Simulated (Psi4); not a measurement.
# C2H6O2 (ethylene glycol) at CAM-B3LYP/6-31G(d) (spherical functions)

What is the energy change on altering one bond length of C2H6O2 (ethylene glycol) at CAM-B3LYP/6-31G* (spherical functions)? 

The calculation is run with Psi4 1.11.

3 further runs of the same task are left out: 2 that didn't finish, 1 set aside as unsound or not needed.

## Step 1: The molecule

The species is C2H6O2 (10 atoms), meant as a singlet with charge 0. As SMILES, `OCCO`. Geometry: relaxed at PBE0-D4/def2-TZVP. This is one conformer, not always the lowest.

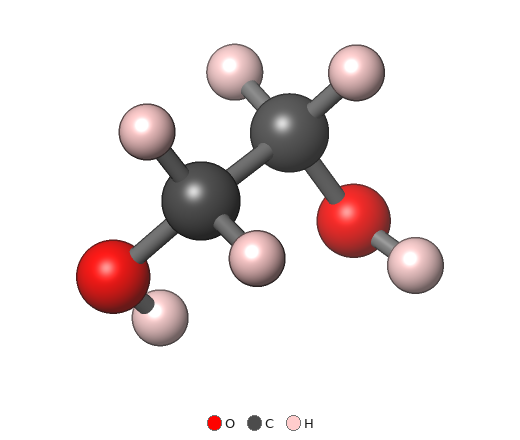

Viewed from a chosen angle; oxygen red, carbon dark grey, hydrogen pink.

## Step 2: Energy and forces at CAM-B3LYP/6-31G(d) (spherical functions)

c2h6o2.inp reads:

```
memory 2200 MB

molecule {
  0 1
  O      1.594740     0.477540    -0.358550
  C      0.467310     0.567480     0.474870
  C     -0.466910    -0.601430     0.262960
  O     -0.861020    -0.691060    -1.096370
  H      1.272180     0.189190    -1.220010
  H     -0.078840     1.509510     0.299070
  H      0.820990     0.583590     1.509640
  H     -1.334450    -0.528250     0.931350
  H      0.055390    -1.535640     0.481230
  H     -1.469390     0.029060    -1.284180
  symmetry c1
  no_reorient
  no_com
}

set basis 6-31G*
set reference rks
set puream true
set e_convergence 1e-09
set d_convergence 1e-08
set scf_type pk
set dft_radial_points 99
set dft_spherical_points 590

result = gradient('cam-b3lyp')
```

The run is started by

```console
$ psi4 c2h6o2.inp c2h6o2.out -n 1
```

c2h6o2.out:

```text
[...]
  Running in c1 symmetry.
[...]
  Nuclear repulsion =  133.970475283770668
[...]
  Multiplicity = 1
[...]
  Nalpha       = 17
  Nbeta        = 17
[...]
    Number of basis functions: 68
[...]
   @RKS iter   1:  -229.93751435078005   -4.08224e-01   1.00556e-02 DIIS/ADIIS
[...]
   @RKS iter  12:  -230.13785298484370   -5.68434e-13   2.71610e-09 DIIS
[...]
    Orbital Energies [Eh]
    ---------------------
    Doubly Occupied:
       1A    -19.223696     2A    -19.199885     3A    -10.300376
       4A    -10.294016     5A     -1.119235     6A     -1.087113
       7A     -0.817514     8A     -0.703974     9A     -0.591476
      10A     -0.567458    11A     -0.533606    12A     -0.506113
      13A     -0.465623    14A     -0.407086    15A     -0.397728
      16A     -0.355427    17A     -0.322681
[...]
  @RKS Final Energy:  -230.13785298484370
   => Energetics <=
    Nuclear Repulsion Energy =            133.9704752837706678
    One-Electron Energy =                -579.3692435795942401
    Two-Electron Energy =                 237.3109173072368776
    DFT Exchange-Correlation Energy =     -22.0500019962570200
    Empirical Dispersion Energy =           0.0000000000000000
    VV10 Nonlocal Energy =                  0.0000000000000000
    Total Energy =                       -230.1378529848437040
[...]
 Multipole Moments:
 ------------------------------------------------------------------------------------
     Multipole            Electronic (a.u.)      Nuclear  (a.u.)        Total (a.u.)
 ------------------------------------------------------------------------------------
 L = 1.  Multiply by 2.5417464519 to convert [e a0] to [Debye]
 Dipole X            :        -10.5879178            9.7094884           -0.8784293
 Dipole Y            :          3.4128165           -3.1452602            0.2675563
 Dipole Z            :         12.4495198          -12.2743003            0.1752195
 Magnitude           :                                                    0.9348403
[...]
  -Total Gradient:
     Atom            X                  Y                   Z
    ------   -----------------  -----------------  -----------------
       1       -0.003998722354    -0.000920901619    -0.004518379886
       2       -0.001671865201    -0.002531173401    -0.000359397976
       3        0.002014743541     0.002030617048    -0.001391831931
       4       -0.005291204465     0.005180837886     0.001327022770
       5        0.003400479443     0.001997948407     0.005323811021
       6        0.001043470180    -0.000813759431    -0.000211227879
       7       -0.000472802806    -0.000397062787    -0.000620667097
       8        0.001024157558     0.000422102810    -0.000723289720
       9       -0.000296642560     0.000394293724     0.000080724819
      10        0.004247843007    -0.005368773629     0.001092754181
[...]
```

Wall time 22 s (1 thread of Intel Xeon Platinum 8488C (Sapphire Rapids), shared host); peak memory 1.3 GiB.

## Step 3: The distorted shape, same level

job.py reads:

```python
import psi4

psi4.set_memory('2200 MB')
psi4.set_num_threads(1)
psi4.core.set_output_file('output.dat', False)

m = psi4.geometry("""
0 1
O      1.791790     0.522354     0.321099
C      0.664360     0.612294     1.154519
C     -0.269860    -0.556616     0.942609
O     -0.861020    -0.691060    -1.096370
H      1.469230     0.234004    -0.540361
H      0.118210     1.554324     0.978719
H      1.018040     0.628404     2.189289
H     -1.137400    -0.483436     1.610999
H      0.252440    -1.490826     1.160879
H     -1.469390     0.029060    -1.284180
symmetry c1
""")

psi4.set_options({
    'basis': '6-31G*',
    'puream': True,
    'e_convergence': 1e-09,
    'd_convergence': 1e-08,
    'scf_type': 'pk',
    'dft_radial_points': 99,
    'dft_spherical_points': 590,
})

E, wfn = psi4.gradient('cam-b3lyp', return_wfn=True)
psi4.oeprop(wfn, 'MAYER_INDICES', 'QUADRUPOLE', 'MULLIKEN_CHARGES', title='CAM-B3LYP')
print('gradient / Eh bohr^-1')
print(E.np.round(6))
print(f'energy = {wfn.energy():.10f} Eh')
```

The run is started by

```console
$ python job.py
```

output.dat:

```text
[...]
  Running in c1 symmetry.
[...]
  Nuclear repulsion =  121.762665477679676
[...]
  Multiplicity = 1
[...]
  Nalpha       = 17
  Nbeta        = 17
[...]
    Number of basis functions: 68
[...]
   @RKS iter   1:  -229.77604474697463   -8.09769e-01   1.13368e-02 DIIS/ADIIS
[...]
   @RKS iter  14:  -230.02919348967998   -2.98428e-12   3.13958e-09 DIIS
[...]
  @RKS Final Energy:  -230.02919348967998
   => Energetics <=
    Nuclear Repulsion Energy =            121.7626654776796755
    One-Electron Energy =                -555.0813704858267101
    Two-Electron Energy =                 225.1970074976712226
    DFT Exchange-Correlation Energy =     -21.9074959792041497
    Empirical Dispersion Energy =           0.0000000000000000
    VV10 Nonlocal Energy =                  0.0000000000000000
    Total Energy =                       -230.0291934896799830
[...]
  -Total Gradient:
     Atom            X                  Y                   Z
    ------   -----------------  -----------------  -----------------
       1       -0.004981911487    -0.000502361959    -0.007647068309
       2        0.009488779583    -0.002349514378     0.032262768832
       3        0.010503004275    -0.006366369521     0.019163726348
       4       -0.039968637922     0.011773280823    -0.073071815310
       5        0.004434427498     0.001146485803     0.007014384556
       6       -0.000788822750     0.000023252030    -0.002315940104
       7        0.002110381027     0.004476109220    -0.003191424143
       8        0.007812141871     0.000647433356     0.017407549809
       9        0.004717607205     0.004575999523     0.021382474115
      10        0.006671448388    -0.013423846923    -0.011002006220
[...]
 Multipole Moments:
 ------------------------------------------------------------------------------------
     Multipole            Electronic (a.u.)      Nuclear  (a.u.)        Total (a.u.)
 ------------------------------------------------------------------------------------
 L = 1.  Multiply by 2.5417464519 to convert [e a0] to [Debye]
 Dipole X            :          0.9496251           -1.5651985           -0.6155734
 Dipole Y            :         -0.1885486            0.5824731            0.3939245
 Dipole Z            :         -1.4799596            2.3182074            0.8382478
 Magnitude           :                                                    1.1121001
 L = 2.  Multiply by 1.3450342976 to convert [e a0^2] to [Debye ang]
 Quadrupole XX       :       -157.4603766          137.3671353          -20.0932413
 Quadrupole XY       :        -63.7614714           60.8556099           -2.9058615
[...]
```

On the terminal:

```text
gradient / Eh bohr^-1
[[-4.9820e-03 -5.0200e-04 -7.6470e-03]
 [ 9.4890e-03 -2.3500e-03  3.2263e-02]
 [ 1.0503e-02 -6.3660e-03  1.9164e-02]
 [-3.9969e-02  1.1773e-02 -7.3072e-02]
 [ 4.4340e-03  1.1460e-03  7.0140e-03]
 [-7.8900e-04  2.3000e-05 -2.3160e-03]
 [ 2.1100e-03  4.4760e-03 -3.1910e-03]
 [ 7.8120e-03  6.4700e-04  1.7408e-02]
 [ 4.7180e-03  4.5760e-03  2.1382e-02]
 [ 6.6710e-03 -1.3424e-02 -1.1002e-02]]
energy = -230.0291934897 Eh
```

Run time: 23 s. Hardware: 1 thread of Intel Xeon Platinum 8488C (Sapphire Rapids), shared host; peak memory 1.3 GiB.

## Step 4: Results

At CAM-B3LYP/6-31G* (spherical functions):

| quantity | value |
| --- | --- |
| first shape: total energy | -230.13785 Eh |
| first shape: dipole moment | 2.38 D |
| first shape: HOMO energy | -8.78 eV |
| first shape: LUMO energy | 3.06 eV |
| first shape: HOMO–LUMO gap | 11.84 eV |
| first shape: largest force on an atom | 0.387 eV/Å |
| distorted shape: total energy | -230.02919 Eh |
| distorted shape: dipole moment | 2.83 D |
| distorted shape: HOMO energy | -8.98 eV |
| distorted shape: LUMO energy | -0.81 eV |
| distorted shape: HOMO–LUMO gap | 8.17 eV |
| distorted shape: largest force on an atom | 4.325 eV/Å |
| energy change with the C3–O4 bond stretched from 1.418 to 2.127 Å | 2.957 eV |

**Reading.** With the C3–O4 bond stretched from 1.418 to 2.127 Å the energy rises by 2.96 eV (285 kJ/mol). The first shape isn't relaxed at this level, so the change isn't measured from a minimum. The largest force (first shape) is 0.39 eV/Å: the shape isn't a stationary point for this species at this level. Mulliken charges (distorted shape) run from -0.66 on O4 to +0.42 on H5; they depend strongly on the basis.
